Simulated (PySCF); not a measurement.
# Be2H4 ((HBe-mu-H)2) at MP2/ma-def2-TZVP

What is the vertical ionisation energy of Be2H4 ((HBe-mu-H)2) at MP2/ma-def2-TZVP? Input form: a Python script.

The calculation is run with PySCF 2.14.0.

## Step 1: Starting point

The species is Be2H4 (6 atoms), meant as a singlet with charge 0. Geometry: a GFN2-xTB relaxation, a rough one for these elements and not checked as a minimum.

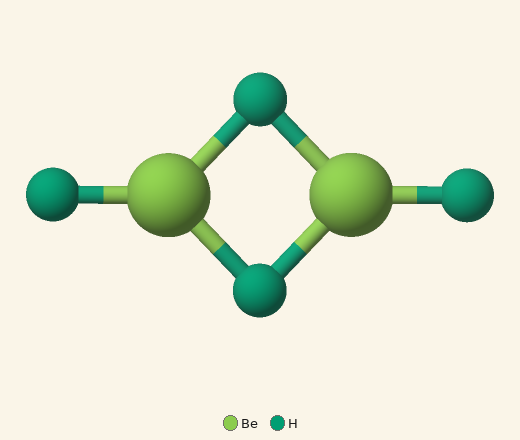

Viewed from a chosen angle; beryllium green, hydrogen teal.

## Step 2: The energy at MP2/ma-def2-TZVP

run.py

```python
# (HBe-mu-H)2
from pyscf import gto, scf, mp

mol = gto.M(
    atom='''
Be    -0.467270     0.905320     0.084100
H     -1.048410     2.053320     0.200840
H     -0.946290    -0.489430     0.077920
Be     0.466060    -0.904900    -0.086820
H      1.050010    -2.053650    -0.189130
H      0.945900     0.489340    -0.086910
''',
    max_memory=1860,
    verbose=3,
    basis='ma-def2-tzvp',
    spin=0,
)

hf = scf.RHF(mol)
hf.conv_tol = 1e-10
hf.kernel()
if not hf.converged:
    hf = hf.newton().run(hf.mo_coeff, hf.mo_occ)

pt = mp.MP2(hf).run()
etot = pt.e_tot
print('Final energy', etot)
```

Run with:

```
OMP_NUM_THREADS=1 python run.py
```

The log of the run:

```text
converged SCF energy = -31.575757539228
E(RMP2) = -31.7471684833606  E_corr = -0.171410944132576
E(SCS-RMP2) = -31.7725478915732  E_corr = -0.196790352345151
Final energy -31.747168483360575
```

Wall time 1.1 s (1 thread of Arm Neoverse V1, shared host); peak memory 0.15 GiB.

## Step 3: The doublet cation at the same level

input.py

```python
from pyscf import gto, mp

mol = gto.Mole()
mol.atom = '''
Be    -0.883012     1.710807     0.158926
H     -1.981208     3.880212     0.379533
H     -1.788229    -0.924889     0.147247
Be     0.880726    -1.710013    -0.164066
H      1.984231    -3.880836    -0.357404
H      1.787492     0.924719    -0.164236
'''
mol.verbose = 3
mol.charge = 1
mol.max_memory = 1860
mol.basis = 'ma-def2-tzvp'
mol.spin = 1
mol.unit = 'bohr'
mol.build()

mf = mol.UHF()
mf.conv_tol = 1e-10
mf.kernel()
if not mf.converged:
    mf = mf.newton().run(mf.mo_coeff, mf.mo_occ)

pt = mp.MP2(mf).run()
etot = pt.e_tot
print(f'total energy: {etot:.8f} hartree')
```

Run with:

```
OMP_NUM_THREADS=1 python input.py
```

The log of the run:

```text
converged SCF energy = -31.1454157369012  <S^2> = 0.78857686  2S+1 = 2.0382118
E(UMP2) = -31.291404795171  E_corr = -0.145989058269786
E(SCS-UMP2) = -31.3141743883168  E_corr = -0.168758651415628
total energy: -31.29140480 hartree
```

Wall time 1.7 s (1 thread of Arm Neoverse V1, shared host); peak memory 0.15 GiB.

## Step 4: Outcome

At MP2/ma-def2-TZVP:

| quantity | value |
| --- | --- |
| singlet Be2H4: total energy | -31.74717 Eh |
| singlet Be2H4: dipole moment (Hartree–Fock density) | 0.03 D |
| singlet Be2H4: HOMO energy (Hartree–Fock orbitals) | -12.28 eV |
| singlet Be2H4: LUMO energy (Hartree–Fock orbitals) | 0.26 eV |
| singlet Be2H4: HOMO–LUMO gap (Hartree–Fock orbitals) | 12.54 eV |
| singlet Be2H4: correlation energy | -171.4 mEh |
| doublet cation: total energy | -31.29140 Eh |
| doublet cation: HOMO energy (Hartree–Fock orbitals) (highest over α and β) | -18.37 eV |
| doublet cation: LUMO energy (Hartree–Fock orbitals) (lowest over α and β) | -10.72 eV |
| doublet cation: correlation energy | -146.0 mEh |
| doublet cation: ⟨S²⟩ of the reference determinant | 0.789 |
| vertical ionisation energy (to the doublet cation) | 12.402 eV |

**Reading.** Removing an electron at fixed nuclei costs 12.40 eV (1197 kJ/mol). Mulliken charges (singlet Be2H4) of the mean-field density run from -0.08 on H5 to +0.09 on Be1. Mulliken charges (doublet cation) of the mean-field density run from +0.06 on H5 to +0.28 on H6; they depend strongly on the basis.
